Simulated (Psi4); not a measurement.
Geometry relaxation, with input and output: ZnClF

The run: geometry relaxation of ZnClF. Method and program: PBE0/def2-TZVP, RKS, dispersion D4 (Psi4 1.11).

The geometry comes from this level: own PBE0/def2-TZVP.

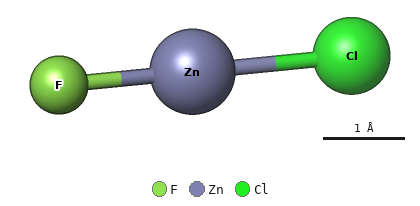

Figure 1. The input geometry (ball-and-stick view, seen at a tilt). Sticks mark near contacts. Bond lengths as drawn: Cl–Zn 2.07 Å and F–Zn 1.74 Å.

## Input (run.py)
```python
import psi4

psi4.set_memory('3300 MB')
psi4.set_num_threads(2)
psi4.set_output_file('clfzn.out', False)

mol = psi4.geometry("""
F      0.379710    -1.974140    -0.176280
Zn     0.234060    -0.259290     0.073230
Cl     0.061340     1.784930     0.371180
symmetry c1
""")

psi4.set_options({
    'basis': 'def2-TZVP',
    'scf_type': 'df',
    'geom_maxiter': 50,
    'max_force_g_convergence': 0.0002,
})

E, wfn = psi4.optimize("PBE0-D4", molecule=mol, return_wfn=True)
print(f'total energy {E:.8f} hartree = {E * 27.211386:.5f} eV')
mol.save_xyz_file('final.xyz', False)
for k, v in sorted(psi4.core.scalar_variables().items()):
    print(f'{k:45s} {v:18.10f}')
```

Hardware: 2 threads of Intel Xeon (Granite Rapids), 64 GiB of memory available, shared host.

Command:
```bash
python run.py
```

## The program's output
```
Psi4 1.11 release

gradient() will perform analytic gradient computation.

   => Loading Basis Set <=

    Name: DEF2-TZVP
    Role: ORBITAL
    Keyword: BASIS

   => PBE0-D4(BJ,EEQ)ATM: Empirical Dispersion <=

        a1 =       0.400856
        a2 =       5.029288
       alp =      16.000000
        s6 =       1.000000
        s8 =       1.200655
        s9 =       1.000000
        ga =       3.000000
        gc =       2.000000
        wf =       6.000000

         ---------------------------------------------------------
                                   SCF
                              RKS Reference
                        2 Threads,   3147 MiB Core
         ---------------------------------------------------------

  ==> Geometry <==

    Molecular point group: c1
    Full point group: Cs

    Geometry (in Angstrom), charge = 0, multiplicity = 1:

       Center              X                  Y                   Z               Mass
    ------------   -----------------  -----------------  -----------------  -----------------
         F            0.002954246825    -2.073654619419    -0.000000000000    18.998403162730
         ZN           0.000217542219    -0.334639899657    -0.000000000000    63.929142010000
         CL          -0.002002732554     1.738386120363     0.000000000000    34.968852682000

  Running in c1 symmetry.

  Rotational constants: A = 2771952.43958  B =      0.08666  C =      0.08666 [cm^-1]
  Rotational constants: A = 83101043532.01172  B =   2597.96646  C =   2597.96638 [MHz]
  Nuclear repulsion =  233.585762555889801

  Charge       = 0
  Multiplicity = 1
  Electrons    = 56
  Nalpha       = 28
  Nbeta        = 28

  ==> Algorithm <==

  SCF Algorithm Type is DF.
  DIIS enabled.
  MOM disabled.
  Fractional occupation disabled.
  Guess Type is SAD.
  Energy threshold   = 1.00e-08
  Density threshold  = 1.00e-08
  Integral threshold = 1.00e-12

  ==> Primary Basis <==

  Basis Set: DEF2-TZVP
    Blend: DEF2-TZVP
    Number of shells: 40
    Number of basis functions: 116
    Number of Cartesian functions: 133
    Spherical Harmonics?: true
    Max angular momentum: 3

  ==> DFT Potential <==

   => LibXC <=

    Version 7.1.2

   => Composite Functional: PBE0-D4BJEEQATM <=

    PBE0-d4bjeeqatm Hyb-GGA Exchange-Correlation Functional

    Deriv               =              1
    GGA                 =           TRUE
    Meta                =          FALSE

    Exchange Hybrid     =           TRUE
    MP2 Hybrid          =          FALSE

   => Exchange Functionals <=

    0.7500   Perdew, Burke & Ernzerhof

   => Exact (HF) Exchange <=

    0.2500               HF

   => Correlation Functionals <=

    1.0000   Perdew, Burke & Ernzerhof

   => LibXC Density Thresholds  <==

    XC_HYB_GGA_XC_PBEH:  1.00E-15

   => Molecular Quadrature <=

    Radial Scheme          =       TREUTLER
    Pruning Scheme         =           NONE
    Nuclear Scheme         =       TREUTLER

    Blocking Scheme        =         OCTREE
    BS radius alpha        =              1
    Pruning alpha          =              1
    Radial Points          =             75
    Spherical Points       =            302
    Total Points           =          65120
    Total Blocks           =            585
    Max Points             =            255
    Max Functions          =            108
    Weights Tolerance      =       1.00E-15

   => Loading Basis Set <=

    Name: (DEF2-TZVP AUX)
    Role: JKFIT
    Keyword: DF_BASIS_SCF

  ==> Integral Setup <==

  DFHelper Memory: AOs need 0.050 GiB; user supplied 2.158 GiB.
  SCF_SUBTYPE=INCORE selected. In-core MEM_DF algorithm will be used.
  Using in-core AOs.

  ==> MemDFJK: Density-Fitted J/K Matrices <==

    J tasked:                   Yes
    K tasked:                   Yes
    wK tasked:                   No
    Memory [MiB]:              2209
    Algorithm:                 Core
    Schwarz Cutoff:           1E-12
    Mask sparsity (%):       6.8966
    Fitting Condition:        1E-10

   => Auxiliary Basis Set <=

  Basis Set: (DEF2-TZVP AUX)
    Blend: DEF2-UNIVERSAL-JKFIT
    Number of shells: 121
    Number of basis functions: 469
    Number of Cartesian functions: 625
    Spherical Harmonics?: true
    Max angular momentum: 6

  Cached 100.0% of DFT collocation blocks in 0.147 [GiB].

  Minimum eigenvalue in the overlap matrix is 6.1059025082E-03.
  Reciprocal condition number of the overlap matrix is 1.5566191807E-03.
    Using symmetric orthogonalization.

  ==> Pre-Iterations <==

  SCF Guess: Superposition of Atomic Densities via on-the-fly atomic UHF (no occupation information).

   -------------------------
    Irrep   Nso     Nmo
   -------------------------
     A        116     116
   -------------------------
    Total     116     116
   -------------------------

  ==> Iterations <==

                           Total Energy        Delta E     RMS |[F,P]|

   @DF-RKS iter SAD: -2336.08191918595639   -2.33608e+03   0.00000e+00
   @DF-RKS iter   1: -2336.38664906956910   -3.04730e-01   3.59607e-02 DIIS/ADIIS
   @DF-RKS iter   2: -2290.41190624145111    4.59747e+01   8.11081e-02 DIIS/ADIIS
   @DF-RKS iter   3: -2338.47356490921902   -4.80617e+01   1.99203e-02 DIIS/ADIIS
   @DF-RKS iter   4: -2339.06260729760515   -5.89042e-01   2.23143e-03 DIIS/ADIIS
   @DF-RKS iter   5: -2339.07644665760745   -1.38394e-02   1.56220e-03 DIIS/ADIIS
   @DF-RKS iter   6: -2339.08776133029141   -1.13147e-02   4.08761e-04 DIIS/ADIIS
   @DF-RKS iter   7: -2339.08842247915800   -6.61149e-04   1.48588e-04 DIIS/ADIIS
   @DF-RKS iter   8: -2339.08849372969598   -7.12505e-05   2.48526e-05 DIIS
   @DF-RKS iter   9: -2339.08849618888007   -2.45918e-06   5.09610e-06 DIIS
   @DF-RKS iter  10: -2339.08849634791386   -1.59034e-07   6.66487e-07 DIIS
   @DF-RKS iter  11: -2339.08849635057550   -2.66164e-09   2.99033e-07 DIIS
   @DF-RKS iter  12: -2339.08849635077422   -1.98725e-10   1.95267e-08 DIIS
   @DF-RKS iter  13: -2339.08849635077650   -2.27374e-12   2.69484e-09 DIIS
  Energy and wave function converged.

  ==> Post-Iterations <==

   Electrons on quadrature grid:
      Ntotal   =   55.9999814622 ; deviation = -1.854e-05

    Orbital Energies [Eh]
    ---------------------

    Doubly Occupied:

       1A   -347.668227     2A   -101.705454     3A    -42.407733
       4A    -37.349659     5A    -37.349659     6A    -37.345387
       7A    -24.723541     8A     -9.531675     9A     -7.263277
      10A     -7.258654    11A     -7.258654    12A     -4.956161
      13A     -3.333146    14A     -3.333146    15A     -3.327803
      16A     -1.152502    17A     -0.842013    18A     -0.594719
      19A     -0.590831    20A     -0.590831    21A     -0.586602
      22A     -0.586600    23A     -0.427156    24A     -0.403488
      25A     -0.395885    26A     -0.395884    27A     -0.346550
      28A     -0.346550

    Virtual:

      29A     -0.065750    30A     -0.008505    31A     -0.008505
      32A      0.074007    33A      0.121876    34A      0.165496
      35A      0.165496    36A      0.216249    37A      0.216249
      38A      0.255527    39A      0.294642    40A      0.294642
      41A      0.358074    42A      0.383413    43A      0.383413
      44A      0.454212    45A      0.454214    46A      0.476851
      47A      0.582900    48A      0.582900    49A      0.604809
      50A      0.704357    51A      0.764046    52A      0.764046
      53A      0.989782    54A      1.063549    55A      1.144898
      56A      1.144898    57A      1.151682    58A      1.151684
      59A      1.448980    60A      1.756446    61A      1.756476
      62A      1.807994    63A      1.857900    64A      1.857900
      65A      1.934340    66A      2.002548    67A      2.002562
      68A      2.056968    69A      2.056968    70A      2.082139
      71A      2.082140    72A      2.089232    73A      2.089232
      74A      2.246065    75A      2.246066    76A      2.246655
      77A      2.286091    78A      2.286091    79A      2.313775
      80A      2.313775    81A      2.761432    82A      2.911152
      83A      3.312693    84A      3.312693    85A      3.427371
      86A      4.002383    87A      4.178279    88A      4.747930
      89A      4.747949    90A      4.864938    91A      4.864938
      92A      5.401327    93A      6.462152    94A      6.462152
      95A      6.466966    96A      6.466976    97A      6.477394
      98A      6.477394    99A      6.540380   100A      6.912988
     101A      6.913075   102A      6.928649   103A      6.928649
     104A      6.940358   105A      6.940358   106A      6.964050
     107A      8.320992   108A      8.321642   109A      8.419053
     110A      8.419053   111A      8.768728   112A     10.748926
     113A     10.748926   114A     11.018657   115A     24.784744
     116A     56.932496

    Final Occupation by Irrep:
              A
    DOCC [    28 ]
    NA   [    28 ]
    NB   [    28 ]

  @DF-RKS Final Energy: -2339.08849635077650

   => Energetics <=

    Nuclear Repulsion Energy =            233.5857625558898008
    One-Electron Energy =               -3723.1148944100718836
    Two-Electron Energy =                1233.0979918236353114
    DFT Exchange-Correlation Energy =     -82.6559970540525910
    Empirical Dispersion Energy =          -0.0013592661770116
    VV10 Nonlocal Energy =                  0.0000000000000000
    Total Energy =                      -2339.0884963507764951

Computation Completed

Properties will be evaluated at   0.000000,   0.000000,   0.000000 [a0]

Properties computed using the SCF density matrix

 Multipole Moments:

 ------------------------------------------------------------------------------------
     Multipole            Electronic (a.u.)      Nuclear  (a.u.)        Total (a.u.)
 ------------------------------------------------------------------------------------

 L = 1.  Multiply by 2.5417464519 to convert [e a0] to [Debye]
 Dipole X            :          0.0006616           -0.0017612           -0.0010996
 Dipole Y            :         -1.3432977            1.6071657            0.2638680
 Dipole Z            :          0.0000000            0.0000000            0.0000000
 Magnitude           :                                                    0.2638703

 ------------------------------------------------------------------------------------

	total time  =          3 seconds =       0.05 minutes

         ------------------------------------------------------------
                                   SCF GRAD
         ------------------------------------------------------------

  ==> Geometry <==

    Molecular point group: c1
    Full point group: Cs

    Geometry (in Angstrom), charge = 0, multiplicity = 1:

       Center              X                  Y                   Z               Mass
    ------------   -----------------  -----------------  -----------------  -----------------
         F            0.002954246825    -2.073654619419    -0.000000000000    18.998403162730
         ZN           0.000217542219    -0.334639899657    -0.000000000000    63.929142010000
         CL          -0.002002732554     1.738386120363     0.000000000000    34.968852682000

  Nuclear repulsion =  233.585762555889801

  ==> Basis Set <==

  Basis Set: DEF2-TZVP
    Blend: DEF2-TZVP
    Number of shells: 40
    Number of basis functions: 116
    Number of Cartesian functions: 133
    Spherical Harmonics?: true
    Max angular momentum: 3

  ==> DFJKGrad: Density-Fitted SCF Gradients <==

    Gradient:                    1
    J tasked:                  Yes
    K tasked:                  Yes
    wK tasked:                  No
    Integrals threads:           2
    Memory [MiB]:             2360
    Schwarz Cutoff:          1E-12
    Fitting Condition:       1E-10

   => Auxiliary Basis Set <=

  Basis Set: (DEF2-TZVP AUX)
    Blend: DEF2-UNIVERSAL-JKFIT
    Number of shells: 121
    Number of basis functions: 469
    Number of Cartesian functions: 625
    Spherical Harmonics?: true
    Max angular momentum: 6

  ==> DFT Potential <==

   => LibXC <=

    Version 7.1.2

   => Composite Functional: PBE0-D4BJEEQATM <=

    PBE0-d4bjeeqatm Hyb-GGA Exchange-Correlation Functional

    Deriv               =              1
    GGA                 =           TRUE
    Meta                =          FALSE

    Exchange Hybrid     =           TRUE
    MP2 Hybrid          =          FALSE

   => Exchange Functionals <=

    0.7500   Perdew, Burke & Ernzerhof

   => Exact (HF) Exchange <=

    0.2500               HF

   => Correlation Functionals <=

    1.0000   Perdew, Burke & Ernzerhof

   => LibXC Density Thresholds  <==

    XC_HYB_GGA_XC_PBEH:  1.00E-15

   => Molecular Quadrature <=

    Radial Scheme          =       TREUTLER
    Pruning Scheme         =           NONE
    Nuclear Scheme         =       TREUTLER

    Blocking Scheme        =         OCTREE
    BS radius alpha        =              1
    Pruning alpha          =              1
    Radial Points          =             75
    Spherical Points       =            302
    Total Points           =          65120
    Total Blocks           =            585
    Max Points             =            255
    Max Functions          =            108
    Weights Tolerance      =       1.00E-15

  -Total Gradient:
     Atom            X                  Y                   Z
    ------   -----------------  -----------------  -----------------
       1        0.000008890784     0.000182918938     0.000000000000
       2       -0.000016906457    -0.000065209395    -0.000000000000
       3        0.000007592200    -0.000078934080    -0.000000000000

	total time  =          0 seconds =       0.00 minutes

    			-----------------------------------------

    			 OPTKING 3.0: for geometry optimizations

    			        with contributions from

    			-----------------------------------------

	                            ===> Fragment 1 <==

	 Z (Atomic Numbers)          Masses                          Geom
	       9.000000            18.998403          0.00558272 -3.91863931 -0.00000000
	      30.000000            63.929142          0.00041110 -0.63237776 -0.00000000
	      17.000000            34.968853         -0.00378462  3.28507367  0.00000000

	 - Coordinate -           - BOHR/RAD -       - ANG/DEG -
	 R(1,2)           =         3.286266           1.739017
	 R(2,3)           =         3.917454           2.073027
	 L(1,2,3)         =         3.141090         179.971199
	 l(1,2,3)         =         3.141593         180.000000

	        --- Internal Coordinate Step in ANG or DEG, aJ/ANG or AJ/DEG ---
	-------------------------------------------------------------------------------
	           Coordinate      Previous         Force          Change          New
	           ----------      --------        ------          ------        ------
	               R(1,2)       1.73902        0.00140        0.00028       1.73930
	               R(2,3)       2.07303        0.00076        0.00018       2.07320
	             L(1,2,3)     179.97120        0.00000        0.00694     179.97814
	             l(1,2,3)     180.00000        0.00000        0.00000     180.00000
	-------------------------------------------------------------------------------

	                                 ==> Convergence Check <==

	Measures of convergence in internal coordinates in au.

	Criteria marked as inactive (o), active & met (*), and active & unmet ( ).

	----------------------------------------------------------------------------------------------~
	   Step    Total Energy     Delta E     Max Force     RMS Force      Max Disp      RMS Disp   ~
	----------------------------------------------------------------------------------------------~
	  Convergence Criteria              o    2.00e-04 *             o             o             o~
	----------------------------------------------------------------------------------------------~
	     1   -2339.08849635   -2.34e+03 o    1.70e-04 *    9.78e-05 o    5.38e-04 o    3.23e-04 o  ~
	----------------------------------------------------------------------------------------------

Next Geometry in Ang
	Fragment 1 (Ang)

	    F   0.0029131811  -2.0739037281  -0.0000000000
	   Zn   0.0002936142  -0.3346039620   0.0000000000
	   Cl  -0.0020377388   1.7385992914  -0.0000000000

    Final optimized geometry and variables:
    Molecular point group: c1
    Full point group: Cs

    Geometry (in Angstrom), charge = 0, multiplicity = 1:

    F            0.002954246825    -2.073654619419    -0.000000000000
    ZN           0.000217542219    -0.334639899657    -0.000000000000
    CL          -0.002002732554     1.738386120363     0.000000000000
```

## Standard output
```
Optimizer: Optimization complete!
total energy -2339.08849635 hartree = -63649.83996 eV
CURRENT ENERGY                                  -2339.0884963508
CURRENT REFERENCE ENERGY                        -2339.0884963508
DD SOLVATION ENERGY                                 0.0000000000
DFT FUNCTIONAL TOTAL ENERGY                     -2339.0871370846
DFT TOTAL ENERGY                                -2339.0884963508
DFT VV10 ENERGY                                     0.0000000000
DFT XC ENERGY                                     -82.6559970541
DISPERSION CORRECTION ENERGY                       -0.0013592662
GRID ELECTRONS ALPHA                               27.9999907311
GRID ELECTRONS BETA                                27.9999907311
GRID ELECTRONS TOTAL                               55.9999814622
NUCLEAR REPULSION ENERGY                          233.5857625559
ONE-ELECTRON ENERGY                             -3723.1148944101
OPTIMIZATION ITERATIONS                             1.0000000000
PBE0-D4(BJ,EEQ)ATM DISPERSION CORRECTION ENERGY      -0.0013592662
PCM POLARIZATION ENERGY                             0.0000000000
PE ENERGY                                           0.0000000000
SCF ITERATION ENERGY                            -2339.0884963508
SCF ITERATIONS                                     13.0000000000
SCF TOTAL ENERGY                                -2339.0884963508
TWO-ELECTRON ENERGY                              1233.0979918236
XC GRID RADIAL POINTS                              75.0000000000
XC GRID SPHERICAL POINTS                          302.0000000000
XC GRID TOTAL POINTS                            65120.0000000000
```

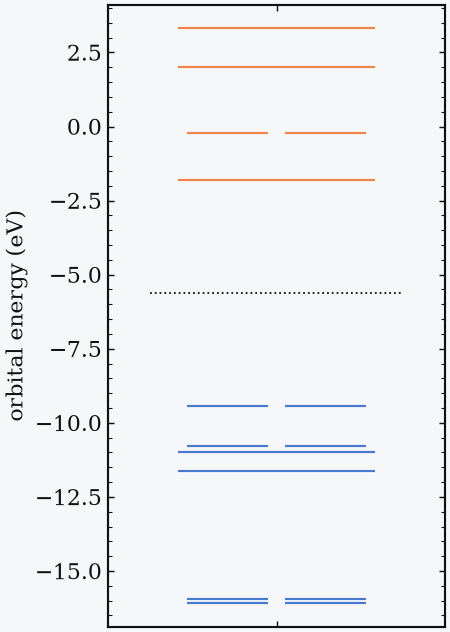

Figure 2. Orbital energies near the frontier; the dotted line parts filled from empty levels, and levels within 0.02 eV of each other stand side by side. Highest filled −9.43 eV, lowest empty −1.79 eV, 7.64 eV apart.

## Summary

```tsv
quantity	value
outcome	converged
total energy	−2339.088496 hartree
dispersion energy	−0.001359 hartree
basis functions	116
HOMO	−9.43 eV
LUMO	−1.79 eV
dipole moment	0.67 D
wall time	5.7 s (CPU time 11 s)
peak memory	0.49 GiB
```
